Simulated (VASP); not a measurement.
**A slab model of Al(100), strained**

Wanted: how Al(100), strained relaxes, and what it costs to take an electron out.

Calculated with VASP 6.6.1; PBE; plane waves and PAW (Al).

## Step 1: Set-up

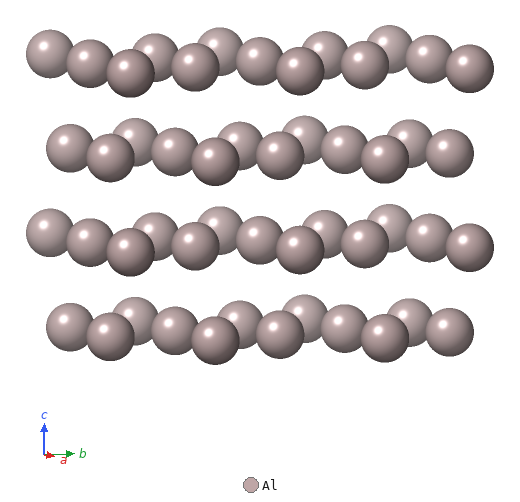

The starting structure, seen from the side, with the c axis up (aluminium light grey). 2×2×1 cells are drawn. Some periodic images of atoms are drawn too.

The cell holds 8 atoms: 8 Al. Its edges and angles: a = 3.988 Å, b = 3.988 Å, c = 24.150 Å, α = 90.0°, β = 90.0°, γ = 90.0°. Vacuum lies along c.

Structure file:

```xyz
8
Lattice="3.9881 0.0000 0.0000 0.0000 3.9881 0.0000 0.0000 0.0000 24.1503" Properties=species:S:1:pos:R:3
Al    0.0000    1.9940    9.0000
Al    1.9940    0.0000    9.0000
Al    0.0000    0.0000   11.0501
Al    1.9940    1.9940   11.0501
Al    0.0000    1.9940   13.1002
Al    1.9940    0.0000   13.1002
Al    0.0000    0.0000   15.1503
Al    1.9940    1.9940   15.1503
```

## Step 2: Surface relaxation

All atoms relax at the fixed cell.

INCAR reads:

```
SYSTEM = Al
PREC = Normal
ENCUT = 300
EDIFF = 1E-05
NELM = 120
ISMEAR = -1
SIGMA = 0.1
LREAL = .FALSE.
ALGO = Fast
GGA = PE
NBANDS = 20
LORBIT = 11
LWAVE = .FALSE.
LCHARG = .FALSE.
KPAR = 4
IBRION = 2
NSW = 40
ISIF = 2
EDIFFG = -0.03
POTIM = 0.4
MAXMIX = 40
IDIPOL = 3
LDIPOL = .TRUE.
DIPOL = 0.5 0.5 0.5
```

POSCAR reads:

```
Al
1.0
    3.9880822500      0.0000000000      0.0000000000
    0.0000000000      3.9880822500      0.0000000000
    0.0000000000      0.0000000000     24.1503384518
Al
8
Direct
    0.0000000000      0.5000000000      0.3726655847
    0.5000000000      0.0000000000      0.3726655847
    0.0000000000      0.0000000000      0.4575551949
    0.5000000000      0.5000000000      0.4575551949
    0.0000000000      0.5000000000      0.5424448051
    0.5000000000      0.0000000000      0.5424448051
    0.0000000000      0.0000000000      0.6273344153
    0.5000000000      0.5000000000      0.6273344153
```

KPOINTS reads:

```
Automatic mesh
0
Gamma
8 8 1
0 0 0
```

PAW data sets: Al (PBE family, release 64).

Command:

```
mpirun -np 4 vasp_std
```

Output:

```text
[banner, memory and clock lines left out]
running    4 mpi-ranks, on    1 nodes
 distrk:  each k-point on    1 cores,    4 groups
 distr:  one band on    1 cores,    1 groups

 POSCAR found type information on POSCAR Al
 POSCAR found :  1 types and       8 ions
 LDA part: xc-table for (Slater+PW92), standard interpolation
 POSCAR, INCAR and KPOINTS ok, starting setup
 FFT: planning ... GRIDC
 FFT: planning ... GRID_SOFT
 FFT: planning ... GRID
 WAVECAR not read
 entering main loop
       N       E                     dE             d eps       ncg     rms          rms(c)
DAV:   1     0.552315843602E+02    0.55232E+02   -0.56074E+03   600   0.549E+02
DAV:   2    -0.261426472523E+02   -0.81374E+02   -0.79367E+02   872   0.119E+02
DAV:   3    -0.292893712915E+02   -0.31467E+01   -0.30847E+01   708   0.247E+01
DAV:   4    -0.294296766823E+02   -0.14031E+00   -0.14020E+00  1048   0.630E+00
DAV:   5    -0.294325925292E+02   -0.29158E-02   -0.29157E-02   968   0.738E-01    0.419E+00
RMM:   6    -0.283374166826E+02    0.10952E+01   -0.20913E+00   604   0.231E+00    0.228E+00
RMM:   7    -0.282043198307E+02    0.13310E+00   -0.30245E-01   618   0.185E+00    0.110E+00
RMM:   8    -0.281643844611E+02    0.39935E-01   -0.17639E-01   624   0.131E+00    0.315E-01
RMM:   9    -0.281615750945E+02    0.28094E-02   -0.34024E-02   651   0.687E-01    0.131E-01
RMM:  10    -0.281605198122E+02    0.10553E-02   -0.60409E-03   648   0.346E-01    0.858E-02
RMM:  11    -0.281608837556E+02   -0.36394E-03   -0.37717E-03   666   0.220E-01    0.319E-02
RMM:  12    -0.281613764880E+02   -0.49273E-03   -0.76025E-04   707   0.117E-01    0.340E-02
RMM:  13    -0.281623551996E+02   -0.97871E-03   -0.35953E-04   602   0.694E-02    0.141E-02
RMM:  14    -0.281626812736E+02   -0.32607E-03   -0.12482E-04   561   0.423E-02    0.753E-03
RMM:  15    -0.281630309638E+02   -0.34969E-03   -0.42301E-05   461   0.281E-02    0.472E-03
RMM:  16    -0.281630463152E+02   -0.15351E-04   -0.10891E-05   415   0.176E-02    0.585E-03
RMM:  17    -0.281630845442E+02   -0.38229E-04   -0.67835E-06   411   0.128E-02    0.315E-03
RMM:  18    -0.281631067612E+02   -0.22217E-04   -0.45996E-06   375   0.106E-02    0.155E-03
RMM:  19    -0.281631315776E+02   -0.24816E-04   -0.25405E-06   297   0.782E-03    0.605E-04
RMM:  20    -0.281631382141E+02   -0.66366E-05   -0.66588E-07   245   0.614E-03
   1 F= -.28163138E+02 E0= -.28109205E+02  d E =-.281631E+02
 curvature:   0.00 expect dE= 0.000E+00 dE for cont linesearch  0.000E+00
 trial: gam= 0.00000 g(F)=  0.130E-02 g(S)=  0.000E+00 ort = 0.000E+00 (trialstep = 0.100E+01)
 search vector abs. value=  0.130E-02
 bond charge predicted
       N       E                     dE             d eps       ncg     rms          rms(c)
DAV:   1    -0.281642324024E+02   -0.11008E-02   -0.81257E-03   684   0.436E-01    0.259E-02
RMM:   2    -0.281642210954E+02    0.11307E-04   -0.47764E-04   622   0.113E-01    0.123E-02
RMM:   3    -0.281642208813E+02    0.21414E-06   -0.92110E-05   622   0.497E-02
   2 F= -.28164221E+02 E0= -.28110339E+02  d E =-.108267E-02
 trial-energy change:   -0.001083  1 .order   -0.001081   -0.001296   -0.000866
 step:   3.0146(harm=  3.0146)  dis= 0.00816  next Energy=   -28.165091 (dE=-0.195E-02)
 bond charge predicted
       N       E                     dE             d eps       ncg     rms          rms(c)
DAV:   1    -0.281651574537E+02   -0.93636E-03   -0.32301E-02   640   0.875E-01    0.484E-02
RMM:   2    -0.281651021949E+02    0.55259E-04   -0.15316E-03   633   0.223E-01    0.100E-02
RMM:   3    -0.281651260179E+02   -0.23823E-04   -0.32745E-04   689   0.988E-02    0.143E-02
RMM:   4    -0.281651402063E+02   -0.14188E-04   -0.68310E-05   560   0.464E-02    0.158E-02
RMM:   5    -0.281651429938E+02   -0.27875E-05   -0.86172E-06   370   0.211E-02
   3 F= -.28165143E+02 E0= -.28111277E+02  d E =-.200478E-02
 curvature:  -1.51 expect dE=-0.891E-04 dE for cont linesearch -0.730E-06
 trial: gam= 0.02632 g(F)=  0.591E-04 g(S)=  0.000E+00 ort = 0.250E-04 (trialstep = 0.140E+01)
 search vector abs. value=  0.614E-04
 reached required accuracy - stopping structural energy minimisation
```

It took 11 s on 4 MPI ranks of Intel Xeon 6975P-C (Granite Rapids), shared host; peak memory 0.76 GiB; 41 s of CPU time.

Lines that name or quote the potential files are left out of all logs, and their timing lines are given in words.

From OUTCAR (step 2):

```text
ion  position               nearest neighbor table
   1  0.000  0.500  0.373-   2 2.82   2 2.82   2 2.82   2 2.82   3 2.86   4 2.86   4 2.86   3 2.86

  LATTYP: Found a simple tetragonal cell.
 ALAT       =     3.9880822500
 C/A-ratio  =     6.0556269750

 Subroutine GETGRP returns: Found 16 space group operations
 (whereof  8 operations were pure point group operations)

The static configuration has the point symmetry C_4v.
 The point group associated with its full space group is D_4h.

 Found     15 irreducible k-points:

   k-points           NKPTS =     15   k-points in BZ     NKDIM =     15   number of bands    NBANDS=     20

   dimension x,y,z NGX =    18 NGY =   18 NGZ =  108
   dimension x,y,z NGXF=    36 NGYF=   36 NGZF=  216

   ENCUT  =  300.0 eV  22.05 Ry    4.70 a.u.   5.63  5.63 34.11*2*pi/ulx,y,z

   NELECT =      24.0000    total number of electrons

 k-points in reciprocal lattice and weights: Automatic mesh
   0.00000000  0.00000000  0.00000000       0.016
   0.12500000  0.00000000  0.00000000       0.062
   0.25000000  0.00000000  0.00000000       0.062
   0.37500000  0.00000000  0.00000000       0.062
   0.50000000  0.00000000  0.00000000       0.031
   0.12500000  0.12500000  0.00000000       0.062
   0.25000000  0.12500000  0.00000000       0.125
   0.37500000  0.12500000  0.00000000       0.125
   0.50000000  0.12500000  0.00000000       0.062
[...]
0.50000000  0.37500000  0.00000000       0.062
   0.50000000  0.50000000  0.00000000       0.016

 dipolmoment           0.000000      0.000000      0.000000 electrons x Angstroem

 average (electrostatic) potential at core
       1 -80.5962       2 -80.5962       3 -80.5581       4 -80.5581       5 -80.5581
       6 -80.5581       7 -80.5962       8 -80.5962

 E-fermi :  -0.0275

 k-point     1 :       0.0000    0.0000    0.0000
  band No.  band energies     occupation
    ...
      7      -2.1616      2.00000
      8      -1.0767      1.99994
      9      -1.0767      1.99994
     10      -0.9197      1.99973
     11      -0.9197      1.99973
     12       0.5009      0.01009
     13       0.5009      0.01009
     14       0.8405      0.00034
     15       0.8405      0.00034
     16       1.2478      0.00001
    ...

 k-point     2 :       0.1250    0.0000    0.0000
  band No.  band energies     occupation
    ...
      7      -2.2134      2.00000
      8      -2.0264      2.00000
      9      -0.9437      1.99979
     10      -0.7528      1.99858
     11      -0.5398      1.98816
     12       0.5336      0.00729
     13       0.9312      0.00014
     14       0.9731      0.00009
     15       1.3808      0.00000
     16       1.9989      0.00000
    ...

 k-point     3 :       0.2500    0.0000    0.0000
  band No.  band energies     occupation
    ...
      7      -2.2527      2.00000
      8      -1.8149      2.00000
      9      -1.6213      2.00000
     10      -0.5448      1.98873
     11      -0.3651      1.93390
     12       0.5163      0.00866
     13       1.0205      0.00006
     14       1.3709      0.00000
     15       1.7643      0.00000
     16       2.4521      0.00000
    ...

  Total       -1.6085311     -1.6085311      0.1246345      0.0000000      0.0000000      0.0000000
  in kB       -6.7094762     -6.7094762      0.5198731      0.0000000      0.0000000      0.0000000
  external PRESSURE =      -4.2996931 kB  Pullay stress =       0.0000000 kB

  energy-cutoff  :      300.00
  volume of cell :      384.11
      direct lattice vectors                 reciprocal lattice vectors
     3.988082250  0.000000000  0.000000000     0.250747085  0.000000000  0.000000000
     0.000000000  3.988082250  0.000000000     0.000000000  0.250747085  0.000000000
     0.000000000  0.000000000 24.150338452     0.000000000  0.000000000  0.041407287

 POSITION                                       TOTAL-FORCE (eV/Angst)
 -----------------------------------------------------------------------------------
      0.00000      1.99404      8.99314        -0.000000     -0.000000     -0.016065
      1.99404      0.00000      8.99314        -0.000000      0.000000     -0.016065
      0.00000      0.00000     11.05827        -0.000000     -0.000000     -0.011181
      1.99404      1.99404     11.05827        -0.000000     -0.000000     -0.011181
      0.00000      1.99404     13.09206         0.000000      0.000000      0.011181
      1.99404      0.00000     13.09206         0.000000      0.000000      0.011181
      0.00000      0.00000     15.15719         0.000000      0.000000      0.016065
      1.99404      1.99404     15.15719         0.000000     -0.000000      0.016065
 -----------------------------------------------------------------------------------
    total drift:                               -0.000000     -0.000000      0.000000

  FREE ENERGIE OF THE ION-ELECTRON SYSTEM (eV)
  ---------------------------------------------------
  free  energy   TOTEN  =       -28.1651429938 eV

  energy  without entropy=      -28.0574106078  energy(sigma->0) =      -28.11127680

 reached required accuracy - stopping structural energy minimisation

 vacuum level on the upper side and lower side of the slab         4.207         4.207

 total charge
# of ion       s       p       d       tot
------------------------------------------
    1        0.468   0.303   0.000   0.771
    2        0.468   0.303   0.000   0.771
    3        0.429   0.349   0.000   0.778
    4        0.429   0.349   0.000   0.778
    5        0.429   0.349   0.000   0.778
    6        0.429   0.349   0.000   0.778
    7        0.468   0.303   0.000   0.771
    8        0.468   0.303   0.000   0.771
--------------------------------------------------
tot          3.588   2.607   0.000   6.195

[... 3 further parts left out ...]
```

CONTCAR:

```
Al
   1.00000000000000
     3.9880822500000002    0.0000000000000000    0.0000000000000000
     0.0000000000000000    3.9880822500000002    0.0000000000000000
     0.0000000000000000    0.0000000000000000   24.1503384517999997
  Al
     8
Direct
     0.0000000000000000    0.5000000000000000    0.3723817235601097
     0.5000000000000000    0.0000000000000000    0.3723817235601097
     0.0000000000000000    0.0000000000000000    0.4578931470357746
     0.5000000000000000    0.5000000000000000    0.4578931470357746
     0.0000000000000000    0.5000000000000000    0.5421068529642254
     0.5000000000000000    0.0000000000000000    0.5421068529642254
     0.0000000000000000    0.0000000000000000    0.6276182764398903
     0.5000000000000000    0.5000000000000000    0.6276182764398903
```

The run keeps the 16 symmetry operations of its start, so it cannot find a distortion of lower symmetry.

Relaxation path:

| step | energy less that of the first step (eV) | largest force (eV/Å) |
| --- | --- | --- |
| 1 | 0.0000 | 0.0702 |
| 2 | -0.0011 | 0.0441 |
| 3 | -0.0020 | 0.0161 |

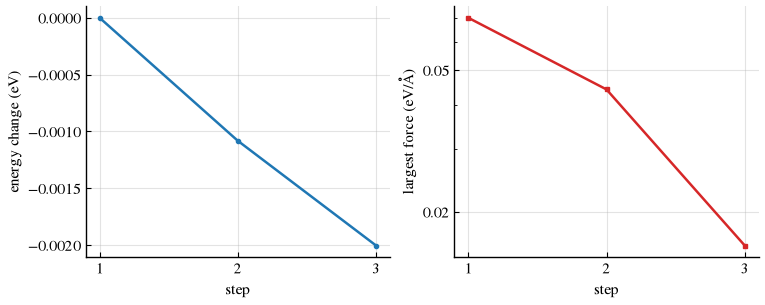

Energy and largest force along the relaxation.

Final coordinates:

```cif
data_structure
_symmetry_space_group_name_H-M 'P 1'
_symmetry_Int_Tables_number 1
_cell_length_a 3.9881
_cell_length_b 3.9881
_cell_length_c 24.1503
_cell_angle_alpha 90.000
_cell_angle_beta 90.000
_cell_angle_gamma 90.000
_cell_volume 384.11
loop_
_atom_site_label
_atom_site_type_symbol
_atom_site_fract_x
_atom_site_fract_y
_atom_site_fract_z
_atom_site_occupancy
Al1 Al 0.00000 0.50000 0.37238 1
Al2 Al 0.50000 0.00000 0.37238 1
Al3 Al 0.00000 0.00000 0.45789 1
Al4 Al 0.50000 0.50000 0.45789 1
Al5 Al 0.00000 0.50000 0.54211 1
Al6 Al 0.50000 0.00000 0.54211 1
Al7 Al 0.00000 0.00000 0.62762 1
Al8 Al 0.50000 0.50000 0.62762 1
```

Numbers from this step:

| Item | Value |
| --- | --- |
| electronic cycles | 28 |
| electrons | 24 |
| free energy (TOTEN) | -28.17 eV |
| energy at zero smearing | -28.11 eV |
| Fermi energy | -0.0275 eV |
| metallic | yes |
| dipole moment | 0, 0, 0 e·Å |

The run ended after 3 ionic steps, 0.002 eV below its first step, once the forces on the free atoms met EDIFFG = -0.03.

(Part 1 of 3 ends here.)

[Lines on the potential files, build, host, timing and source positions are cut from VASP's logs without a mark.]

[Logs are printed without paths, hosts, clocks, repeated set-up lines and the standing remarks that a program may print on its own settings, such as how far it seeks lower states.]

[Hosts, paths, dates, database ids (printed as entryN), source tags and the programs' standing remarks are cut or masked in the printed files.]

[Runs that stopped without an error message from VASP are left out.]

[In band tables of VASP the shares of atoms and orbitals are scaled to a sum of 1 inside the atoms' spheres.]
